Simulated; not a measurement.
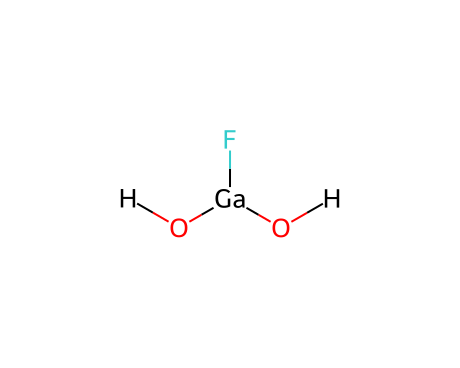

Figure made from data computed with an electronic-structure code.

Question: Give its SMILES.

Answer: [OH][Ga]([OH])[F]

Question: What is the molecular formula?

Answer: FGaH2O2.

Question: An optimisation with PBE0-D4/def2-TZVP gave a structure of which point group?

Answer: Cs.

The PBE0-D4/def2-TZVP relaxation behind this (6 atoms in its input) took 11 s (wall time) on 4 threads (processor not recorded). The program was a development build.
